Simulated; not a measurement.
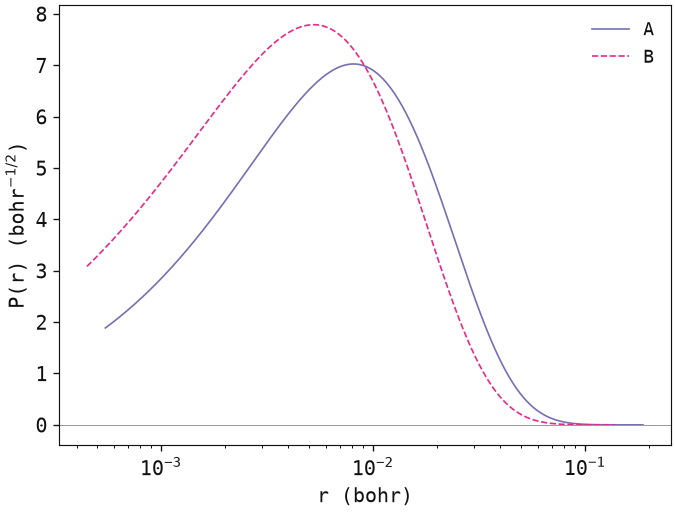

Two nuclei with the same 2 electrons, 1s2, were computed: Cn¹¹⁰⁺; U⁹⁰⁺. Method: Dirac Kohn-Sham, PBE, spin-unpolarised, spherical densities, finite nucleus; computed with the in-house radial solver.

The plot shows P(r) = r R(r) of the 1s orbital in both runs (large components where relativistic).

### Which curve belongs to which run?

A is U⁹⁰⁺ (⟨r⟩ = 0.0136 bohr, eigenvalue −129.5 keV); B is Cn¹¹⁰⁺ (⟨r⟩ = 0.00977 bohr, eigenvalue −211.1 keV). The larger nuclear charge pulls the orbital in.

Two timed runs behind this needed 0.02 s of wall time each, on one thread (processor not recorded).
